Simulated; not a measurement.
**Molecular dynamics of C2H5NSi (part 1 of 3)**

The run: molecular dynamics of C2H5NSi. Method and program: RKS PBE0-D4/def2-SVP.

It belongs to a series of runs on one base structure; here: dynamics from the highest image of the converged band. Figures and captions count atoms from 1; the log counts them from 0 in places.

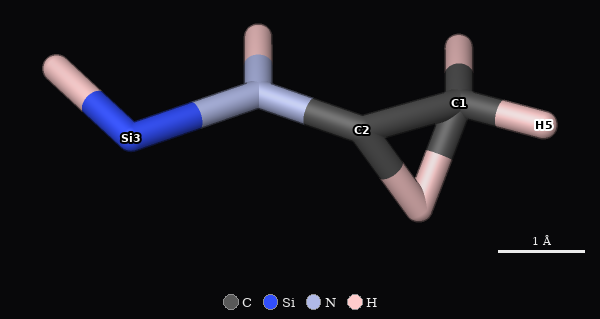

The starting structure (stick view, seen at an oblique angle; atoms are numbered from 1 in the order of the input). Bond lengths as drawn: C–C 1.39 Å, C–H 1.10 to 1.32 Å, C–N 1.37 Å, H–N 1.03 Å, H–Si 1.55 Å and N–Si 1.75 Å.

**Input**
```yaml
crystal:
  periodic: [false, false, false]
  atoms:
    - { symbol: C, position_ang: [0.129752, 1.379482, -0.684259] }
    - { symbol: C, position_ang: [-0.285259, 0.05046, -0.735223] }
    - { symbol: Si, position_ang: [-0.542861, -2.400152, 0.405503] }
    - { symbol: "N", position_ang: [0.08765, -0.768464, 0.300401] }
    - { symbol: H, position_ang: [-0.092233, 2.036641, -1.532038] }
    - { symbol: H, position_ang: [-1.131301, 1.012426, -0.520175] }
    - { symbol: H, position_ang: [0.803738, 1.796918, 0.093749] }
    - { symbol: H, position_ang: [0.256327, -2.69785, 1.694421] }
    - { symbol: H, position_ang: [0.774178, -0.409459, 0.977621] }
basis:
  gaussian: { orbitals: def2-SVP }
hamiltonian:
  xc: pbe0
  dispersion: d4
md:
  timestep: 0.5
  n_steps: 200
  ensemble: nve
  temperature: 100.0
  initial_velocities: maxwell_boltzmann
  seed: 5292
```

Hardware: 2 threads of Intel Xeon (Granite Rapids), 16 GiB of memory available, shared host.

Command:
```bash
dft run input.yaml --threads 2 --pin off --max-ram 3072MiB --backend cpu --events-out ev --progress --plain --runs-dir out
```

**What the program printed**
```
Engine: dft, x86_64-unknown-linux-gnu
Functional definition: PBE0
  parameter a = 0.25
  parameter kappa = 0.804
  parameter beta = 0.06672455060314922
  exchange = (1 - a)*pbe_x(kappa = kappa, mu = beta*pi^2/3) + a*exact_x
  correlation = pbe_c(beta = beta)
944 factors; integrals over basis functions are off by at most 2.7e-4 eV
mean field evaluation 1: about -11500.4616 eV, gradient 4.8e1 eV
mean field evaluation 2: about -11489.9344 eV, gradient 7.9e1 eV
mean field evaluation 4: about -11505.9533 eV, gradient 4.9e0 eV
mean field evaluation 8: about -11506.0364 eV, gradient 1.0e-1 eV
mean field evaluation 16: about -11506.0364 eV, gradient 1.0e-5 eV
mean field -11506.03640739 eV, -422.8390389001 hartree, gradient 1.0e-5 eV, S^2 0.000000; 0 other end points of the search recorded, 0 dependent functions left out
the calculation of the forces begins
reference -11506.03643255 eV, -422.8390398246 hartree; 19, 19 occupied and 66, 66 virtual orbitals, 944 factors
md step     0: t =     0.00 fs  T =   100.0 K  F+E_penalty+E_count = -11506.17954261 eV  E_kin = 0.090482 eV  conserved = -11506.08906061 eV  (27 SCF iters)
these checks for a lower state are left out or cut short: starts, cluster_reference, orbital_swaps, neighbouring_geometries, increment
944 factors; integrals over basis functions are off by at most 2.7e-4 eV
mean field -11506.03332643 eV, -422.8389256768 hartree, gradient 9.4e-6 eV, S^2 0.000000; 0 other end points of the search recorded, 0 dependent functions left out
the calculation of the forces begins
reference -11506.03335160 eV, -422.8389266019 hartree; 19, 19 occupied and 66, 66 virtual orbitals, 944 factors
md step     1: t =     0.50 fs  T =    96.7 K  F+E_penalty+E_count = -11506.17651746 eV  E_kin = 0.087516 eV  conserved = -11506.08900179 eV  (31 SCF iters)
[... from here on the SCF iterations and repeated set-up lines of each step are left out, up to the last step ...]
md step     2: t =     1.00 fs  T =    88.1 K  F+E_penalty+E_count = -11506.16854449 eV  E_kin = 0.079686 eV  conserved = -11506.08885814 eV  (25 SCF iters)
md step     3: t =     1.50 fs  T =    76.4 K  F+E_penalty+E_count = -11506.15785063 eV  E_kin = 0.069173 eV  conserved = -11506.08867805 eV  (25 SCF iters)
md step     4: t =     2.00 fs  T =    64.9 K  F+E_penalty+E_count = -11506.14723607 eV  E_kin = 0.058714 eV  conserved = -11506.08852227 eV  (24 SCF iters)
md step     5: t =     2.50 fs  T =    56.0 K  F+E_penalty+E_count = -11506.13913121 eV  E_kin = 0.050692 eV  conserved = -11506.08843967 eV  (24 SCF iters)
md step     6: t =     3.00 fs  T =    51.3 K  F+E_penalty+E_count = -11506.13483678 eV  E_kin = 0.046389 eV  conserved = -11506.08844789 eV  (24 SCF iters)
md step     7: t =     3.50 fs  T =    50.5 K  F+E_penalty+E_count = -11506.13424234 eV  E_kin = 0.045713 eV  conserved = -11506.08852916 eV  (24 SCF iters)
md step     8: t =     4.00 fs  T =    52.4 K  F+E_penalty+E_count = -11506.13609079 eV  E_kin = 0.047448 eV  conserved = -11506.08864276 eV  (25 SCF iters)
md step     9: t =     4.50 fs  T =    55.1 K  F+E_penalty+E_count = -11506.13860633 eV  E_kin = 0.049862 eV  conserved = -11506.08874440 eV  (25 SCF iters)
md step    10: t =     5.00 fs  T =    56.8 K  F+E_penalty+E_count = -11506.14019181 eV  E_kin = 0.051391 eV  conserved = -11506.08880086 eV  (25 SCF iters)
md step    11: t =     5.50 fs  T =    56.5 K  F+E_penalty+E_count = -11506.13995991 eV  E_kin = 0.051163 eV  conserved = -11506.08879676 eV  (25 SCF iters)
md step    12: t =     6.00 fs  T =    54.4 K  F+E_penalty+E_count = -11506.13798402 eV  E_kin = 0.049249 eV  conserved = -11506.08873542 eV  (25 SCF iters)
md step    13: t =     6.50 fs  T =    51.5 K  F+E_penalty+E_count = -11506.13524402 eV  E_kin = 0.046606 eV  conserved = -11506.08863790 eV  (25 SCF iters)
md step    14: t =     7.00 fs  T =    49.5 K  F+E_penalty+E_count = -11506.13328430 eV  E_kin = 0.044745 eV  conserved = -11506.08853951 eV  (26 SCF iters)
md step    15: t =     7.50 fs  T =    49.9 K  F+E_penalty+E_count = -11506.13365357 eV  E_kin = 0.045174 eV  conserved = -11506.08847932 eV  (25 SCF iters)
md step    16: t =     8.00 fs  T =    53.9 K  F+E_penalty+E_count = -11506.13729505 eV  E_kin = 0.048810 eV  conserved = -11506.08848482 eV  (26 SCF iters)
md step    17: t =     8.50 fs  T =    61.4 K  F+E_penalty+E_count = -11506.14413535 eV  E_kin = 0.055580 eV  conserved = -11506.08855531 eV  (24 SCF iters)
md step    18: t =     9.00 fs  T =    71.2 K  F+E_penalty+E_count = -11506.15310329 eV  E_kin = 0.064444 eV  conserved = -11506.08865903 eV  (24 SCF iters)
md step    19: t =     9.50 fs  T =    81.7 K  F+E_penalty+E_count = -11506.16262543 eV  E_kin = 0.073880 eV  conserved = -11506.08874514 eV  (24 SCF iters)
md step    20: t =    10.00 fs  T =    91.3 K  F+E_penalty+E_count = -11506.17140970 eV  E_kin = 0.082643 eV  conserved = -11506.08876695 eV  (31 SCF iters)
md step    21: t =    10.50 fs  T =   100.0 K  F+E_penalty+E_count = -11506.17916530 eV  E_kin = 0.090462 eV  conserved = -11506.08870344 eV  (28 SCF iters)
md step    22: t =    11.00 fs  T =   108.7 K  F+E_penalty+E_count = -11506.18692391 eV  E_kin = 0.098354 eV  conserved = -11506.08856982 eV  (31 SCF iters)
md step    23: t =    11.50 fs  T =   119.8 K  F+E_penalty+E_count = -11506.19680202 eV  E_kin = 0.108390 eV  conserved = -11506.08841208 eV  (31 SCF iters)
md step    24: t =    12.00 fs  T =   136.0 K  F+E_penalty+E_count = -11506.21129743 eV  E_kin = 0.123012 eV  conserved = -11506.08828540 eV  (31 SCF iters)
md step    25: t =    12.50 fs  T =   159.4 K  F+E_penalty+E_count = -11506.23243886 eV  E_kin = 0.144209 eV  conserved = -11506.08822945 eV  (30 SCF iters)
md step    26: t =    13.00 fs  T =   191.1 K  F+E_penalty+E_count = -11506.26117119 eV  E_kin = 0.172919 eV  conserved = -11506.08825245 eV  (30 SCF iters)
md step    27: t =    13.50 fs  T =   230.9 K  F+E_penalty+E_count = -11506.29721760 eV  E_kin = 0.208882 eV  conserved = -11506.08833515 eV  (30 SCF iters)
md step    28: t =    14.00 fs  T =   277.3 K  F+E_penalty+E_count = -11506.33936558 eV  E_kin = 0.250912 eV  conserved = -11506.08845315 eV  (30 SCF iters)
md step    29: t =    14.50 fs  T =   328.6 K  F+E_penalty+E_count = -11506.38589078 eV  E_kin = 0.297309 eV  conserved = -11506.08858136 eV  (31 SCF iters)
md step    30: t =    15.00 fs  T =   382.8 K  F+E_penalty+E_count = -11506.43500932 eV  E_kin = 0.346329 eV  conserved = -11506.08868026 eV  (31 SCF iters)
md step    31: t =    15.50 fs  T =   438.4 K  F+E_penalty+E_count = -11506.48537714 eV  E_kin = 0.396631 eV  conserved = -11506.08874617 eV  (31 SCF iters, 3 dispersion substeps)
md step    32: t =    16.00 fs  T =   494.5 K  F+E_penalty+E_count = -11506.53626339 eV  E_kin = 0.447476 eV  conserved = -11506.08878747 eV  (31 SCF iters, 3 dispersion substeps)
md step    33: t =    16.50 fs  T =   551.0 K  F+E_penalty+E_count = -11506.58739907 eV  E_kin = 0.498585 eV  conserved = -11506.08881426 eV  (31 SCF iters, 3 dispersion substeps)
md step    34: t =    17.00 fs  T =   607.8 K  F+E_penalty+E_count = -11506.63876591 eV  E_kin = 0.549922 eV  conserved = -11506.08884427 eV  (31 SCF iters, 3 dispersion substeps)
md step    35: t =    17.50 fs  T =   664.7 K  F+E_penalty+E_count = -11506.69029842 eV  E_kin = 0.601398 eV  conserved = -11506.08890069 eV  (31 SCF iters, 3 dispersion substeps)
md step    36: t =    18.00 fs  T =   721.1 K  F+E_penalty+E_count = -11506.74150032 eV  E_kin = 0.652494 eV  conserved = -11506.08900610 eV  (31 SCF iters, 3 dispersion substeps)
md step    37: t =    18.50 fs  T =   775.8 K  F+E_penalty+E_count = -11506.79109164 eV  E_kin = 0.701925 eV  conserved = -11506.08916685 eV  (31 SCF iters, 3 dispersion substeps)
md step    38: t =    19.00 fs  T =   826.2 K  F+E_penalty+E_count = -11506.83689992 eV  E_kin = 0.747535 eV  conserved = -11506.08936471 eV  (31 SCF iters, 3 dispersion substeps)
md step    39: t =    19.50 fs  T =   869.3 K  F+E_penalty+E_count = -11506.87614413 eV  E_kin = 0.786587 eV  conserved = -11506.08955681 eV  (31 SCF iters, 3 dispersion substeps)
md step    40: t =    20.00 fs  T =   902.3 K  F+E_penalty+E_count = -11506.90608876 eV  E_kin = 0.816396 eV  conserved = -11506.08969269 eV  (28 SCF iters, 3 dispersion substeps)
md step    41: t =    20.50 fs  T =   922.9 K  F+E_penalty+E_count = -11506.92482038 eV  E_kin = 0.835084 eV  conserved = -11506.08973593 eV  (31 SCF iters, 3 dispersion substeps)
md step    42: t =    21.00 fs  T =   930.7 K  F+E_penalty+E_count = -11506.93181045 eV  E_kin = 0.842129 eV  conserved = -11506.08968102 eV  (31 SCF iters, 3 dispersion substeps)
md step    43: t =    21.50 fs  T =   926.7 K  F+E_penalty+E_count = -11506.92801013 eV  E_kin = 0.838455 eV  conserved = -11506.08955509 eV  (31 SCF iters, 3 dispersion substeps)
md step    44: t =    22.00 fs  T =   912.9 K  F+E_penalty+E_count = -11506.91544757 eV  E_kin = 0.826043 eV  conserved = -11506.08940479 eV  (32 SCF iters, 3 dispersion substeps)
md step    45: t =    22.50 fs  T =   892.2 K  F+E_penalty+E_count = -11506.89652765 eV  E_kin = 0.807253 eV  conserved = -11506.08927445 eV  (32 SCF iters, 3 dispersion substeps)
md step    46: t =    23.00 fs  T =   866.7 K  F+E_penalty+E_count = -11506.87335872 eV  E_kin = 0.784171 eV  conserved = -11506.08918798 eV  (31 SCF iters, 3 dispersion substeps)
md step    47: t =    23.50 fs  T =   838.0 K  F+E_penalty+E_count = -11506.84737705 eV  E_kin = 0.758232 eV  conserved = -11506.08914504 eV  (32 SCF iters, 3 dispersion substeps)
md step    48: t =    24.00 fs  T =   807.0 K  F+E_penalty+E_count = -11506.81934058 eV  E_kin = 0.730212 eV  conserved = -11506.08912883 eV  (32 SCF iters, 3 dispersion substeps)
md step    49: t =    24.50 fs  T =   774.1 K  F+E_penalty+E_count = -11506.78957109 eV  E_kin = 0.700450 eV  conserved = -11506.08912074 eV  (32 SCF iters, 3 dispersion substeps)
md step    50: t =    25.00 fs  T =   739.5 K  F+E_penalty+E_count = -11506.75823969 eV  E_kin = 0.669131 eV  conserved = -11506.08910853 eV  (32 SCF iters, 3 dispersion substeps)
md step    51: t =    25.50 fs  T =   703.4 K  F+E_penalty+E_count = -11506.72555924 eV  E_kin = 0.636471 eV  conserved = -11506.08908816 eV  (32 SCF iters, 3 dispersion substeps)
md step    52: t =    26.00 fs  T =   666.2 K  F+E_penalty+E_count = -11506.69185691 eV  E_kin = 0.602797 eV  conserved = -11506.08905963 eV  (32 SCF iters, 3 dispersion substeps)
md step    53: t =    26.50 fs  T =   628.4 K  F+E_penalty+E_count = -11506.65757828 eV  E_kin = 0.568554 eV  conserved = -11506.08902404 eV  (32 SCF iters, 3 dispersion substeps)
md step    54: t =    27.00 fs  T =   590.5 K  F+E_penalty+E_count = -11506.62327108 eV  E_kin = 0.534288 eV  conserved = -11506.08898262 eV  (32 SCF iters, 3 dispersion substeps)
md step    55: t =    27.50 fs  T =   553.3 K  F+E_penalty+E_count = -11506.58955825 eV  E_kin = 0.500619 eV  conserved = -11506.08893940 eV  (32 SCF iters, 3 dispersion substeps)
md step    56: t =    28.00 fs  T =   517.4 K  F+E_penalty+E_count = -11506.55706771 eV  E_kin = 0.468165 eV  conserved = -11506.08890308 eV  (32 SCF iters, 3 dispersion substeps)
md step    57: t =    28.50 fs  T =   483.4 K  F+E_penalty+E_count = -11506.52629727 eV  E_kin = 0.437413 eV  conserved = -11506.08888471 eV  (32 SCF iters, 3 dispersion substeps)
md step    58: t =    29.00 fs  T =   451.5 K  F+E_penalty+E_count = -11506.49745275 eV  E_kin = 0.408563 eV  conserved = -11506.08889024 eV  (28 SCF iters, 3 dispersion substeps)
md step    59: t =    29.50 fs  T =   421.6 K  F+E_penalty+E_count = -11506.47036694 eV  E_kin = 0.381454 eV  conserved = -11506.08891303 eV  (32 SCF iters, 3 dispersion substeps)
md step    60: t =    30.00 fs  T =   393.1 K  F+E_penalty+E_count = -11506.44460842 eV  E_kin = 0.355676 eV  conserved = -11506.08893282 eV  (32 SCF iters, 3 dispersion substeps)
md step    61: t =    30.50 fs  T =   365.7 K  F+E_penalty+E_count = -11506.41979175 eV  E_kin = 0.330867 eV  conserved = -11506.08892473 eV  (32 SCF iters, 3 dispersion substeps)
md step    62: t =    31.00 fs  T =   339.4 K  F+E_penalty+E_count = -11506.39595269 eV  E_kin = 0.307078 eV  conserved = -11506.08887431 eV  (31 SCF iters, 3 dispersion substeps)
md step    63: t =    31.50 fs  T =   315.0 K  F+E_penalty+E_count = -11506.37376910 eV  E_kin = 0.284981 eV  conserved = -11506.08878781 eV  (32 SCF iters, 3 dispersion substeps)
md step    64: t =    32.00 fs  T =   293.7 K  F+E_penalty+E_count = -11506.35447741 eV  E_kin = 0.265788 eV  conserved = -11506.08868936 eV  (32 SCF iters, 3 dispersion substeps)
md step    65: t =    32.50 fs  T =   277.3 K  F+E_penalty+E_count = -11506.33952408 eV  E_kin = 0.250917 eV  conserved = -11506.08860677 eV  (32 SCF iters, 3 dispersion substeps)
md step    66: t =    33.00 fs  T =   267.0 K  F+E_penalty+E_count = -11506.33015908 eV  E_kin = 0.241603 eV  conserved = -11506.08855567 eV  (31 SCF iters, 3 dispersion substeps)
md step    67: t =    33.50 fs  T =   263.8 K  F+E_penalty+E_count = -11506.32719802 eV  E_kin = 0.238664 eV  conserved = -11506.08853417 eV  (31 SCF iters, 3 dispersion substeps)
md step    68: t =    34.00 fs  T =   268.0 K  F+E_penalty+E_count = -11506.33103516 eV  E_kin = 0.242505 eV  conserved = -11506.08852985 eV  (31 SCF iters, 3 dispersion substeps)
md step    69: t =    34.50 fs  T =   279.9 K  F+E_penalty+E_count = -11506.34181193 eV  E_kin = 0.253280 eV  conserved = -11506.08853149 eV  (31 SCF iters, 3 dispersion substeps)
md step    70: t =    35.00 fs  T =   299.5 K  F+E_penalty+E_count = -11506.35957019 eV  E_kin = 0.271033 eV  conserved = -11506.08853732 eV  (31 SCF iters, 3 dispersion substeps)
md step    71: t =    35.50 fs  T =   326.8 K  F+E_penalty+E_count = -11506.38427370 eV  E_kin = 0.295720 eV  conserved = -11506.08855362 eV  (31 SCF iters, 3 dispersion substeps)
md step    72: t =    36.00 fs  T =   361.5 K  F+E_penalty+E_count = -11506.41570376 eV  E_kin = 0.327113 eV  conserved = -11506.08859032 eV  (31 SCF iters, 3 dispersion substeps)
md step    73: t =    36.50 fs  T =   403.0 K  F+E_penalty+E_count = -11506.45330951 eV  E_kin = 0.364656 eV  conserved = -11506.08865352 eV  (31 SCF iters, 3 dispersion substeps)
md step    74: t =    37.00 fs  T =   450.2 K  F+E_penalty+E_count = -11506.49611272 eV  E_kin = 0.407370 eV  conserved = -11506.08874231 eV  (31 SCF iters, 3 dispersion substeps)
md step    75: t =    37.50 fs  T =   501.6 K  F+E_penalty+E_count = -11506.54271850 eV  E_kin = 0.453869 eV  conserved = -11506.08884951 eV  (31 SCF iters, 3 dispersion substeps)
md step    76: t =    38.00 fs  T =   555.3 K  F+E_penalty+E_count = -11506.59142374 eV  E_kin = 0.502459 eV  conserved = -11506.08896512 eV  (28 SCF iters, 3 dispersion substeps)
md step    77: t =    38.50 fs  T =   609.3 K  F+E_penalty+E_count = -11506.64037214 eV  E_kin = 0.551292 eV  conserved = -11506.08908027 eV  (32 SCF iters, 3 dispersion substeps)
md step    78: t =    39.00 fs  T =   661.5 K  F+E_penalty+E_count = -11506.68769786 eV  E_kin = 0.598509 eV  conserved = -11506.08918913 eV  (32 SCF iters, 3 dispersion substeps)
md step    79: t =    39.50 fs  T =   709.9 K  F+E_penalty+E_count = -11506.73163113 eV  E_kin = 0.642344 eV  conserved = -11506.08928696 eV  (32 SCF iters, 3 dispersion substeps)
md step    80: t =    40.00 fs  T =   752.9 K  F+E_penalty+E_count = -11506.77058735 eV  E_kin = 0.681220 eV  conserved = -11506.08936744 eV  (32 SCF iters, 3 dispersion substeps)
md step    81: t =    40.50 fs  T =   788.9 K  F+E_penalty+E_count = -11506.80327670 eV  E_kin = 0.713855 eV  conserved = -11506.08942175 eV  (32 SCF iters, 3 dispersion substeps)
md step    82: t =    41.00 fs  T =   817.2 K  F+E_penalty+E_count = -11506.82883623 eV  E_kin = 0.739392 eV  conserved = -11506.08944430 eV  (32 SCF iters, 3 dispersion substeps)
md step    83: t =    41.50 fs  T =   837.2 K  F+E_penalty+E_count = -11506.84691030 eV  E_kin = 0.757472 eV  conserved = -11506.08943835 eV  (32 SCF iters, 3 dispersion substeps)
md step    84: t =    42.00 fs  T =   849.0 K  F+E_penalty+E_count = -11506.85758759 eV  E_kin = 0.768170 eV  conserved = -11506.08941772 eV  (32 SCF iters, 3 dispersion substeps)
md step    85: t =    42.50 fs  T =   853.0 K  F+E_penalty+E_count = -11506.86117904 eV  E_kin = 0.771779 eV  conserved = -11506.08940033 eV  (32 SCF iters, 3 dispersion substeps)
md step    86: t =    43.00 fs  T =   849.4 K  F+E_penalty+E_count = -11506.85795243 eV  E_kin = 0.768558 eV  conserved = -11506.08939440 eV  (31 SCF iters, 3 dispersion substeps)
md step    87: t =    43.50 fs  T =   838.4 K  F+E_penalty+E_count = -11506.84801214 eV  E_kin = 0.758620 eV  conserved = -11506.08939215 eV  (31 SCF iters, 3 dispersion substeps)
md step    88: t =    44.00 fs  T =   820.1 K  F+E_penalty+E_count = -11506.83141792 eV  E_kin = 0.742043 eV  conserved = -11506.08937507 eV  (31 SCF iters, 3 dispersion substeps)
md step    89: t =    44.50 fs  T =   794.8 K  F+E_penalty+E_count = -11506.80846442 eV  E_kin = 0.719138 eV  conserved = -11506.08932687 eV  (31 SCF iters, 3 dispersion substeps)
md step    90: t =    45.00 fs  T =   763.3 K  F+E_penalty+E_count = -11506.77993041 eV  E_kin = 0.690687 eV  conserved = -11506.08924389 eV  (31 SCF iters, 3 dispersion substeps)
md step    91: t =    45.50 fs  T =   727.2 K  F+E_penalty+E_count = -11506.74713943 eV  E_kin = 0.658003 eV  conserved = -11506.08913620 eV  (31 SCF iters, 3 dispersion substeps)
md step    92: t =    46.00 fs  T =   688.3 K  F+E_penalty+E_count = -11506.71180466 eV  E_kin = 0.622782 eV  conserved = -11506.08902258 eV  (31 SCF iters, 3 dispersion substeps)
md step    93: t =    46.50 fs  T =   648.6 K  F+E_penalty+E_count = -11506.67574293 eV  E_kin = 0.586822 eV  conserved = -11506.08892070 eV  (31 SCF iters, 3 dispersion substeps)
md step    94: t =    47.00 fs  T =   609.8 K  F+E_penalty+E_count = -11506.64059457 eV  E_kin = 0.551753 eV  conserved = -11506.08884108 eV  (29 SCF iters, 3 dispersion substeps)
md step    95: t =    47.50 fs  T =   573.4 K  F+E_penalty+E_count = -11506.60765059 eV  E_kin = 0.518866 eV  conserved = -11506.08878481 eV  (31 SCF iters, 3 dispersion substeps)
md step    96: t =    48.00 fs  T =   540.5 K  F+E_penalty+E_count = -11506.57782262 eV  E_kin = 0.489077 eV  conserved = -11506.08874610 eV  (31 SCF iters, 3 dispersion substeps)
md step    97: t =    48.50 fs  T =   511.7 K  F+E_penalty+E_count = -11506.55171816 eV  E_kin = 0.463000 eV  conserved = -11506.08871787 eV  (30 SCF iters, 3 dispersion substeps)
md step    98: t =    49.00 fs  T =   487.4 K  F+E_penalty+E_count = -11506.52973805 eV  E_kin = 0.441041 eV  conserved = -11506.08869728 eV  (30 SCF iters, 3 dispersion substeps)
md step    99: t =    49.50 fs  T =   468.0 K  F+E_penalty+E_count = -11506.51211359 eV  E_kin = 0.423426 eV  conserved = -11506.08868786 eV  (30 SCF iters, 3 dispersion substeps)
md step   100: t =    50.00 fs  T =   453.3 K  F+E_penalty+E_count = -11506.49885342 eV  E_kin = 0.410157 eV  conserved = -11506.08869631 eV  (30 SCF iters, 3 dispersion substeps)
md step   101: t =    50.50 fs  T =   443.1 K  F+E_penalty+E_count = -11506.48964785 eV  E_kin = 0.400921 eV  conserved = -11506.08872675 eV  (29 SCF iters, 3 dispersion substeps)
md step   102: t =    51.00 fs  T =   436.6 K  F+E_penalty+E_count = -11506.48382464 eV  E_kin = 0.395050 eV  conserved = -11506.08877464 eV  (30 SCF iters, 3 dispersion substeps)
md step   103: t =    51.50 fs  T =   432.8 K  F+E_penalty+E_count = -11506.48042857 eV  E_kin = 0.391599 eV  conserved = -11506.08882940 eV  (30 SCF iters, 3 dispersion substeps)
md step   104: t =    52.00 fs  T =   430.5 K  F+E_penalty+E_count = -11506.47839967 eV  E_kin = 0.389519 eV  conserved = -11506.08888108 eV  (29 SCF iters, 3 dispersion substeps)
```

Timing: the PBE0-D4/def2-SVP dynamics run behind this (9 atoms in its input) took 3.3 min on 2 threads of Intel Xeon 6975P-C (Granite Rapids). The machine was shared, and the program was a development build.
